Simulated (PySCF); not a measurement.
# C4H9Ga: NMR shifts at several levels of theory

Aim: compute the NMR shifts of C4H9Ga (`C/C=[CH]\[GaH][CH3]`) at several levels, and see how far they spread and what each costs.

Computed with PySCF 2.14.0, with density-fitted response routines of our own, on a single molecule in the gas phase. Atoms are numbered from 0 throughout.

**1. Starting geometry**

14 atoms, charge 0, multiplicity 1; geometry from: GFN2-xTB. The atoms were then displaced at random by about 0.01 Å, so the start is not that level's minimum.

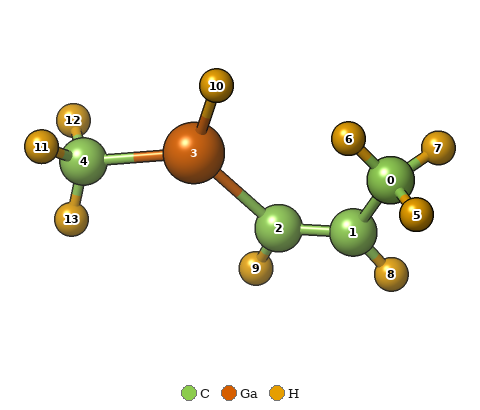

As it starts; carbon green, gallium orange, hydrogen amber, atoms numbered.

**2. Relaxing the molecule at PBE0-D3(BJ)/def2-SVP**

Job settings and geometry (Å):

```
{"job": {"xc": "PBE0", "basis": "def2-SVP", "d3": "d3bj", "grid": 1, "shake": 0.01, "kind": "geom"}, "charge": 0, "multiplicity": 1}
C     -2.402650     0.386830     0.340560
C     -1.729510    -0.751650    -0.292970
C     -0.421290    -0.845410    -0.412140
Ga     1.046320     0.462720     0.194870
C      2.976690     0.070020    -0.153770
H     -3.104020     0.883940    -0.382190
H     -1.679940     1.145230     0.676930
H     -3.006900     0.085790     1.179520
H     -2.380700    -1.528540    -0.642110
H     -0.002150    -1.743880    -0.873650
H      0.641290     1.809530     0.977900
H      3.542040     0.993620    -0.358110
H      3.426390    -0.376390     0.717830
H      3.087280    -0.606870    -0.980430
```

Command:

```bash
OMP_NUM_THREADS=1 python probes_run.py task.json out
```

The driver reads the jobs from task.json and runs them one after another.

Standard output:

```text
step   0  E = -2081.85426626  max force = 0.055411
step   1  E = -2081.86098515  max force = 0.010964
step   2  E = -2081.86149414  max force = 0.005093
step   3  E = -2081.86184679  max force = 0.006188
step   4  E = -2081.86198718  max force = 0.004043
step   5  E = -2081.86218623  max force = 0.000818
step   6  E = -2081.86220670  max force = 0.000573
step   7  E = -2081.86222368  max force = 0.000280
step   8  E = -2081.86223150  max force = 0.000225
optimisation converged
```

It took 71 s on 1 thread of Arm Neoverse V1, shared host; peak memory 0.56 GiB.

Relaxation path:

```
step  energy from step 0 (eV)  largest force component (eV/Å)
   0                   0.0000                          2.8493
   1                  -0.1828                          0.5638
   2                  -0.1967                          0.2619
   3                  -0.2063                          0.3182
   4                  -0.2101                          0.2079
   5                  -0.2155                          0.0421
   6                  -0.2161                          0.0295
   7                  -0.2165                          0.0144
   8                  -0.2167                          0.0116
```

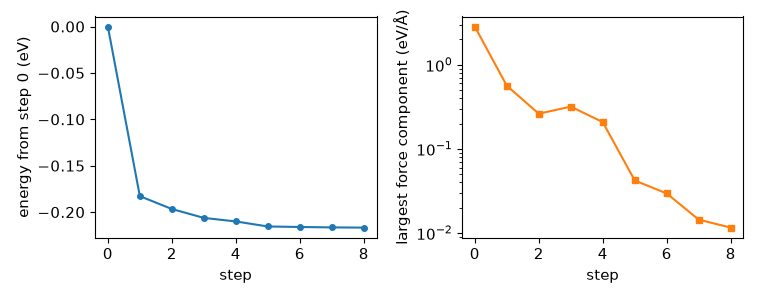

Energy and force, step by step.

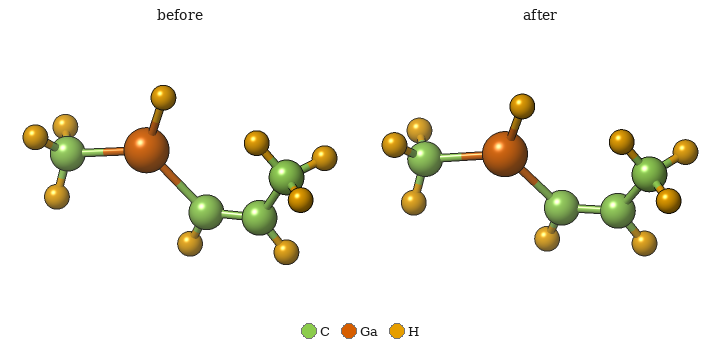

Before and after, at one scale.

Distances of close pairs at the start and the end, largest changes first:

```
   bond  before (Å)  after (Å)  change (Å)
 C2–Ga3       2.058      1.954      -0.103
Ga3–H10       1.610      1.578      -0.032
 Ga3–C4       2.001      1.970      -0.031
  C1–C2       1.317      1.347      +0.030
  C1–H8       1.072      1.101      +0.029
 C4–H13       1.074      1.101      +0.026
  C0–H7       1.077      1.103      +0.026
 C4–H12       1.078      1.104      +0.026
```

The next job starts from the end point, and lists it.

```
                         at the end point                 value
  point group (found at 0.08 Å tolerance)                    C1
rotational constants (GHz, main isotopes)  10.335, 1.550, 1.371
                        dipole moment (D)                  0.71
```

**3. Shielding tensors: HF/pcSseg-1**

Job settings and geometry (Å):

```
{"job": {"kind": "nmr", "xc": "HF", "basis": "pcSseg-1", "pop": false}, "charge": 0, "multiplicity": 1}
C     -2.410616     0.252520     0.502100
C     -1.604512    -0.866360    -0.067883
C     -0.277837    -0.880239    -0.300318
Ga     0.999853     0.556919     0.048602
C      2.898500     0.285646    -0.400797
H     -3.198344     0.562625    -0.205386
H     -1.795672     1.130165     0.744900
H     -2.932709    -0.072534     1.417937
H     -2.190675    -1.765088    -0.316797
H      0.118974    -1.811007    -0.728773
H      0.537739     1.914217     0.707524
H      3.395719     1.231006    -0.665014
H      3.426415    -0.124156     0.477534
H      3.029520    -0.430591    -1.226049
```

Method: GIAO HF/pcSseg-1 NMR shielding, non-relativistic, gas phase.

Standard output:

```text
final grid: 106472 points
cycle   1  E = -2079.6086311463  dE = -1.201e-01  |g| = 5.429e-01  |ddm| = 3.177e+00
cycle   2  E = -2079.6630730960  dE = -5.444e-02  |g| = 2.975e-01  |ddm| = 5.351e-01
cycle   3  E = -2079.6722247530  dE = -9.152e-03  |g| = 7.026e-02  |ddm| = 1.930e-01
cycle   4  E = -2079.6735393773  dE = -1.315e-03  |g| = 7.456e-03  |ddm| = 9.798e-02
cycle   5  E = -2079.6735643787  dE = -2.500e-05  |g| = 2.845e-03  |ddm| = 1.462e-02
cycle   6  E = -2079.6735670183  dE = -2.640e-06  |g| = 7.791e-04  |ddm| = 3.765e-03
cycle   7  E = -2079.6735673320  dE = -3.137e-07  |g| = 2.389e-04  |ddm| = 1.418e-03
cycle   8  E = -2079.6735673586  dE = -2.655e-08  |g| = 6.431e-05  |ddm| = 3.953e-04
cycle   9  E = -2079.6735673618  dE = -3.172e-09  |g| = 1.769e-05  |ddm| = 1.403e-04
cycle  10  E = -2079.6735673620  dE = -2.351e-10  |g| = 5.648e-06  |ddm| = 3.985e-05
converged SCF energy = -2079.6735673620

GIAO shielding tensors (ppm)
atom      isotropic    diamagn.    paramagn.     s11        s22        s33       span
  0 C      169.737     246.248     -76.511    156.753    164.970    187.489     30.736
  1 C       25.848     254.417    -228.569   -122.254     36.968    162.830    285.084
  2 C       52.584     261.449    -208.865    -79.186     62.453    174.485    253.671
  3 Ga    1380.935    2637.719   -1256.784   1217.759   1430.601   1494.446    276.688
  4 C      197.597     252.546     -54.949    186.113    196.887    209.790     23.676
  5 H       29.869      28.500       1.369     26.369     27.142     36.096      9.727
  6 H       28.929      30.685      -1.757     23.627     29.835     33.323      9.696
  7 H       29.873      28.502       1.371     26.372     27.135     36.113      9.740
  8 H       24.658      30.571      -5.913     22.192     23.044     28.739      6.547
  9 H       25.701      33.521      -7.820     23.732     24.123     29.247      5.515
 10 H       26.188      29.522      -3.334     20.751     22.651     35.162     14.411
 11 H       31.532      29.331       2.200     26.502     28.354     39.739     13.237
 12 H       31.903      29.683       2.219     27.449     28.252     40.006     12.557
 13 H       31.561      30.803       0.757     26.323     29.068     39.291     12.967
```

Run time: 8.5 s. Hardware: 1 thread of Arm Neoverse V1, shared host; peak memory 0.81 GiB.

The references, computed at this level on geometries of the same kind, shield at (ppm): ¹H TMS 31.69, ¹³C TMS 190.8, ⁷¹Ga GaH4- 1839. Their shielding less the atom's gives the shift. The references are single molecules in the gas phase. Shifts against hydride references such as AlH4− lie on their own scale. Atoms listed in one row are averaged.

```
        atoms                               environment  σ (ppm)  δ (ppm)
           C1                                 alkene CH     25.8    165.0
           C2                                 alkene CH     52.6    138.3
           C0                     allylic methyl carbon    169.7     21.1
           C4                methyl carbon bonded to Ga    197.6     -6.7
           H8                  hydrogen on an alkene CH    24.66     7.03
           H9                  hydrogen on an alkene CH    25.70     5.99
          H10            hydrogen on a Ga bonded to 2 C    26.19     5.50
   H5, H6, H7      hydrogen on an allylic methyl carbon    29.56     2.13
H11, H12, H13  hydrogen on a methyl carbon bonded to Ga    31.66     0.02
          Ga3                       Ga bonded to 2 C, H     1381      458
```

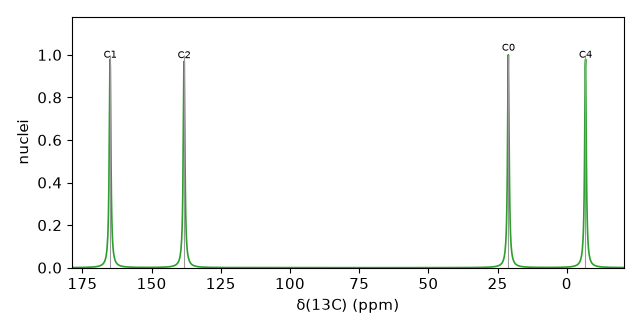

¹³C lines at the computed shifts, without couplings. Lines are broadened to a width of 0.69 ppm (Lorentzian).

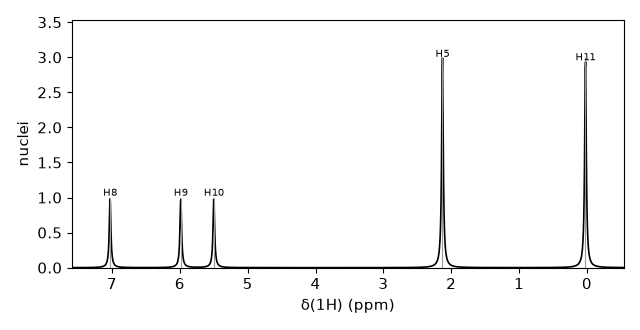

¹H lines at the computed shifts, without couplings. Lines are broadened to a width of 0.03 ppm (Lorentzian).

**4. Shielding tensors: LDA/pcSseg-1**

Same as in step 3 but for these lines:

```diff
@@ -1,2 +1,2 @@
-{"job": {"kind": "nmr", "xc": "HF", "basis": "pcSseg-1", "pop": false}, "charge": 0, "multiplicity": 1}
+{"job": {"kind": "nmr", "xc": "LDA", "basis": "pcSseg-1", "pop": false}, "charge": 0, "multiplicity": 1}
 C     -2.410616     0.252520     0.502100
```

Level: GIAO LDA/pcSseg-1 NMR shielding, non-relativistic, gas phase.

Standard output:

```text
coarse grid: 50384 points
cycle   1  E = -2077.6856417512  dE = -3.387e-01  |g| = 1.537e+00  |ddm| = 3.443e+00
cycle   2  E = -2077.1362031789  dE =  5.494e-01  |g| = 2.299e+00  |ddm| = 2.305e+00
cycle   3  E = -2077.9223538984  dE = -7.862e-01  |g| = 2.622e-01  |ddm| = 1.855e+00
cycle   4  E = -2077.9387612179  dE = -1.641e-02  |g| = 1.499e-01  |ddm| = 4.160e-01
cycle   5  E = -2077.9431951946  dE = -4.434e-03  |g| = 7.676e-02  |ddm| = 1.545e-01
cycle   6  E = -2077.9447156061  dE = -1.520e-03  |g| = 1.980e-02  |ddm| = 7.569e-02
cycle   7  E = -2077.9448214507  dE = -1.058e-04  |g| = 3.865e-03  |ddm| = 2.463e-02
cycle   8  E = -2077.9448249178  dE = -3.467e-06  |g| = 1.875e-03  |ddm| = 5.241e-03
final grid: 106472 points
cycle   9  E = -2077.9448561739  dE =  2.140e-06  |g| = 3.531e-03  |ddm| = 4.952e-03
cycle  10  E = -2077.9448475150  dE =  8.659e-06  |g| = 6.846e-03  |ddm| = 8.921e-03
cycle  11  E = -2077.9448590925  dE = -1.158e-05  |g| = 7.840e-04  |ddm| = 6.023e-03
cycle  12  E = -2077.9448592498  dE = -1.573e-07  |g| = 1.181e-04  |ddm| = 6.272e-04
cycle  13  E = -2077.9448592541  dE = -4.234e-09  |g| = 2.773e-05  |ddm| = 1.458e-04
cycle  14  E = -2077.9448592542  dE = -1.646e-10  |g| = 2.485e-06  |ddm| = 2.613e-05
converged SCF energy = -2077.9448592542

GIAO shielding tensors (ppm)
atom      isotropic    diamagn.    paramagn.     s11        s22        s33       span
  0 C      157.003     250.927     -93.924    136.831    154.736    179.441     42.611
  1 C       14.621     255.234    -240.613   -105.409      3.564    145.708    251.117
  2 C       27.169     259.055    -231.886    -90.957     23.312    149.152    240.109
  3 Ga     953.486    2639.347   -1685.860    633.618    945.792   1281.050    647.433
  4 C      180.107     253.357     -73.250    154.871    187.877    197.574     42.704
  5 H       28.945      27.793       1.153     25.830     26.554     34.452      8.622
  6 H       27.798      31.157      -3.359     22.834     28.774     31.787      8.953
  7 H       28.954      27.791       1.163     25.831     26.549     34.481      8.650
  8 H       23.601      29.490      -5.890     21.239     22.703     26.861      5.622
  9 H       24.074      31.700      -7.626     21.303     23.129     27.789      6.486
 10 H       23.545      28.605      -5.060     18.867     19.916     31.852     12.984
 11 H       30.198      28.329       1.869     25.630     27.644     37.319     11.689
 12 H       30.849      28.758       2.090     26.840     27.359     38.346     11.506
 13 H       30.243      30.005       0.239     25.611     28.072     37.047     11.435
```

It took 20 s on 1 thread of Arm Neoverse V1, shared host; peak memory 0.81 GiB.

This run: δ C1 166.1, C2 153.6, C0 23.7, C4 0.6, H10 7.28, H8 7.23 ppm.

**5. Nuclear shieldings: PBE/pcSseg-1**

Same as in step 4 but for these lines:

```diff
@@ -1,2 +1,2 @@
-{"job": {"kind": "nmr", "xc": "LDA", "basis": "pcSseg-1", "pop": false}, "charge": 0, "multiplicity": 1}
+{"job": {"kind": "nmr", "xc": "PBE", "basis": "pcSseg-1", "pop": false}, "charge": 0, "multiplicity": 1}
 C     -2.410616     0.252520     0.502100
```

Level: GIAO PBE/pcSseg-1 NMR shielding, non-relativistic, gas phase.

Standard output:

```text
coarse grid: 50384 points
cycle   1  E = -2081.6970610047  dE = -3.446e-01  |g| = 1.447e+00  |ddm| = 3.443e+00
cycle   2  E = -2081.2190378897  dE =  4.780e-01  |g| = 2.160e+00  |ddm| = 2.247e+00
cycle   3  E = -2081.9189405955  dE = -6.999e-01  |g| = 2.291e-01  |ddm| = 1.758e+00
cycle   4  E = -2081.9304025965  dE = -1.146e-02  |g| = 1.429e-01  |ddm| = 3.735e-01
cycle   5  E = -2081.9347487689  dE = -4.346e-03  |g| = 6.677e-02  |ddm| = 1.451e-01
cycle   6  E = -2081.9359329202  dE = -1.184e-03  |g| = 1.669e-02  |ddm| = 6.884e-02
cycle   7  E = -2081.9360082709  dE = -7.535e-05  |g| = 3.295e-03  |ddm| = 2.074e-02
cycle   8  E = -2081.9360109912  dE = -2.720e-06  |g| = 1.475e-03  |ddm| = 4.639e-03
final grid: 106472 points
cycle   9  E = -2081.9360325281  dE =  1.134e-06  |g| = 2.649e-03  |ddm| = 3.945e-03
cycle  10  E = -2081.9360280581  dE =  4.470e-06  |g| = 4.978e-03  |ddm| = 6.658e-03
cycle  11  E = -2081.9360341466  dE = -6.089e-06  |g| = 6.612e-04  |ddm| = 4.480e-03
cycle  12  E = -2081.9360342606  dE = -1.140e-07  |g| = 9.105e-05  |ddm| = 5.340e-04
cycle  13  E = -2081.9360342632  dE = -2.538e-09  |g| = 2.013e-05  |ddm| = 1.125e-04
cycle  14  E = -2081.9360342633  dE = -9.913e-11  |g| = 1.964e-06  |ddm| = 2.033e-05
converged SCF energy = -2081.9360342633

GIAO shielding tensors (ppm)
atom      isotropic    diamagn.    paramagn.     s11        s22        s33       span
  0 C      156.251     249.791     -93.540    137.961    153.197    177.595     39.634
  1 C       20.104     254.217    -234.114    -97.918     14.040    144.189    242.107
  2 C       34.859     259.019    -224.160    -79.334     33.923    149.988    229.322
  3 Ga    1043.162    2639.576   -1596.414    765.625   1060.568   1303.293    537.668
  4 C      180.564     252.675     -72.112    159.857    186.270    195.564     35.708
  5 H       29.320      28.051       1.269     26.306     27.012     34.641      8.335
  6 H       28.248      31.566      -3.319     23.449     29.289     32.004      8.555
  7 H       29.326      28.049       1.277     26.306     27.006     34.667      8.360
  8 H       24.055      30.047      -5.991     21.838     23.069     27.259      5.421
  9 H       24.665      32.474      -7.809     22.022     23.731     28.242      6.220
 10 H       24.386      29.304      -4.918     19.643     20.691     32.823     13.179
 11 H       30.681      28.728       1.952     26.240     28.141     37.660     11.420
 12 H       31.240      29.211       2.029     27.392     27.883     38.446     11.054
 13 H       30.726      30.461       0.265     26.225     28.592     37.360     11.135
```

Wall time 24 s (1 thread of Arm Neoverse V1, shared host); peak memory 0.79 GiB.

In short: δ C1 159.9, C2 145.2, C0 23.8, C4 -0.5, H8 7.14, H10 6.81 ppm.

**6. Nuclear shieldings: BLYP/pcSseg-1**

Same as in step 5 but for these lines:

```diff
@@ -1,2 +1,2 @@
-{"job": {"kind": "nmr", "xc": "PBE", "basis": "pcSseg-1", "pop": false}, "charge": 0, "multiplicity": 1}
+{"job": {"kind": "nmr", "xc": "BLYP", "basis": "pcSseg-1", "pop": false}, "charge": 0, "multiplicity": 1}
 C     -2.410616     0.252520     0.502100
```

Level: GIAO BLYP/pcSseg-1 NMR shielding, non-relativistic, gas phase.

Standard output:

```text
coarse grid: 50384 points
cycle   1  E = -2082.1783827753  dE = -3.228e-01  |g| = 1.489e+00  |ddm| = 3.452e+00
cycle   2  E = -2081.6104750903  dE =  5.679e-01  |g| = 2.271e+00  |ddm| = 2.388e+00
cycle   3  E = -2082.4122820020  dE = -8.018e-01  |g| = 2.673e-01  |ddm| = 1.909e+00
cycle   4  E = -2082.4294075439  dE = -1.713e-02  |g| = 1.588e-01  |ddm| = 4.234e-01
cycle   5  E = -2082.4343685903  dE = -4.961e-03  |g| = 8.002e-02  |ddm| = 1.632e-01
cycle   6  E = -2082.4360587163  dE = -1.690e-03  |g| = 1.944e-02  |ddm| = 8.135e-02
cycle   7  E = -2082.4361625582  dE = -1.038e-04  |g| = 3.938e-03  |ddm| = 2.489e-02
cycle   8  E = -2082.4361662115  dE = -3.653e-06  |g| = 1.867e-03  |ddm| = 5.516e-03
final grid: 106472 points
cycle   9  E = -2082.4361703534  dE =  1.987e-06  |g| = 3.432e-03  |ddm| = 4.982e-03
cycle  10  E = -2082.4361622154  dE =  8.138e-06  |g| = 6.611e-03  |ddm| = 8.844e-03
cycle  11  E = -2082.4361730840  dE = -1.087e-05  |g| = 8.805e-04  |ddm| = 5.992e-03
cycle  12  E = -2082.4361732840  dE = -2.000e-07  |g| = 1.236e-04  |ddm| = 7.052e-04
cycle  13  E = -2082.4361732887  dE = -4.698e-09  |g| = 2.807e-05  |ddm| = 1.547e-04
cycle  14  E = -2082.4361732889  dE = -1.774e-10  |g| = 2.557e-06  |ddm| = 2.748e-05
converged SCF energy = -2082.4361732889

GIAO shielding tensors (ppm)
atom      isotropic    diamagn.    paramagn.     s11        s22        s33       span
  0 C      151.565     248.764     -97.198    133.230    148.268    173.197     39.967
  1 C       14.862     253.641    -238.779   -104.745     10.914    138.416    243.161
  2 C       28.346     258.020    -229.675    -88.808     29.970    143.874    232.682
  3 Ga    1021.527    2639.796   -1618.269    733.037   1037.436   1294.107    561.070
  4 C      175.164     250.724     -75.560    154.159    181.040    190.293     36.134
  5 H       29.496      28.070       1.426     26.592     27.313     34.583      7.990
  6 H       28.417      31.991      -3.574     23.716     29.520     32.015      8.300
  7 H       29.502      28.066       1.436     26.593     27.306     34.608      8.015
  8 H       24.322      30.069      -5.747     22.144     23.246     27.576      5.432
  9 H       24.940      32.505      -7.565     22.126     24.138     28.555      6.428
 10 H       24.547      29.812      -5.265     19.848     20.852     32.940     13.092
 11 H       30.832      28.776       2.056     26.586     28.404     37.506     10.919
 12 H       31.383      29.272       2.111     27.749     28.150     38.250     10.501
 13 H       30.870      30.499       0.372     26.562     28.858     37.191     10.629
```

It took 24 s on 1 thread of Arm Neoverse V1, shared host; peak memory 0.79 GiB.

In short: δ C1 160.5, C2 147.0, C0 23.7, C4 0.2, H8 7.04, H10 6.81 ppm.

**7. Shielding tensors: BP86/pcSseg-1**

Same as in step 6 but for these lines:

```diff
@@ -1,2 +1,2 @@
-{"job": {"kind": "nmr", "xc": "BLYP", "basis": "pcSseg-1", "pop": false}, "charge": 0, "multiplicity": 1}
+{"job": {"kind": "nmr", "xc": "BP86", "basis": "pcSseg-1", "pop": false}, "charge": 0, "multiplicity": 1}
 C     -2.410616     0.252520     0.502100
```

Level: GIAO BP86/pcSseg-1 NMR shielding, non-relativistic, gas phase.

Standard output:

```text
coarse grid: 50384 points
cycle   1  E = -2082.4839282578  dE = -3.421e-01  |g| = 1.441e+00  |ddm| = 3.440e+00
cycle   2  E = -2082.0208850541  dE =  4.630e-01  |g| = 2.149e+00  |ddm| = 2.185e+00
cycle   3  E = -2082.7033874775  dE = -6.825e-01  |g| = 2.216e-01  |ddm| = 1.711e+00
cycle   4  E = -2082.7140300074  dE = -1.064e-02  |g| = 1.385e-01  |ddm| = 3.647e-01
cycle   5  E = -2082.7182167209  dE = -4.187e-03  |g| = 6.289e-02  |ddm| = 1.395e-01
cycle   6  E = -2082.7192681505  dE = -1.051e-03  |g| = 1.638e-02  |ddm| = 6.507e-02
cycle   7  E = -2082.7193406692  dE = -7.252e-05  |g| = 3.245e-03  |ddm| = 1.997e-02
cycle   8  E = -2082.7193433338  dE = -2.665e-06  |g| = 1.412e-03  |ddm| = 4.465e-03
final grid: 106472 points
cycle   9  E = -2082.7193536499  dE =  1.007e-06  |g| = 2.498e-03  |ddm| = 3.675e-03
cycle  10  E = -2082.7193498129  dE =  3.837e-06  |g| = 4.614e-03  |ddm| = 6.119e-03
cycle  11  E = -2082.7193550854  dE = -5.272e-06  |g| = 5.620e-04  |ddm| = 4.099e-03
cycle  12  E = -2082.7193551949  dE = -1.096e-07  |g| = 8.759e-05  |ddm| = 4.598e-04
cycle  13  E = -2082.7193551700  dE =  2.493e-08  |g| = 1.954e-05  |ddm| = 1.052e-04
cycle  14  E = -2082.7193551701  dE = -8.640e-11  |g| = 1.998e-06  |ddm| = 1.962e-05
converged SCF energy = -2082.7193551701

GIAO shielding tensors (ppm)
atom      isotropic    diamagn.    paramagn.     s11        s22        s33       span
  0 C      155.688     250.073     -94.385    137.637    152.675    176.752     39.115
  1 C       20.023     254.767    -234.744    -97.828     13.942    143.953    241.781
  2 C       34.536     259.540    -225.003    -79.466     33.497    149.578    229.045
  3 Ga    1028.995    2639.719   -1610.724    743.877   1044.881   1298.228    554.351
  4 C      179.555     253.215     -73.660    158.751    185.415    194.498     35.747
  5 H       29.377      28.106       1.272     26.374     27.071     34.686      8.312
  6 H       28.320      31.672      -3.352     23.530     29.373     32.058      8.527
  7 H       29.383      28.103       1.280     26.375     27.064     34.711      8.335
  8 H       24.153      30.068      -5.915     21.975     23.205     27.281      5.306
  9 H       24.738      32.526      -7.788     22.160     23.789     28.264      6.105
 10 H       24.398      29.385      -4.988     19.673     20.712     32.808     13.135
 11 H       30.725      28.791       1.933     26.310     28.215     37.649     11.338
 12 H       31.270      29.316       1.955     27.435     27.949     38.426     10.990
 13 H       30.764      30.600       0.164     26.283     28.665     37.344     11.061
```

It took 24 s on 1 thread of Arm Neoverse V1, shared host; peak memory 0.79 GiB.

Key values: δ C1 159.7, C2 145.2, C0 24.1, C4 0.2, H8 7.11, H10 6.87 ppm.

[end of part 1 of 2]
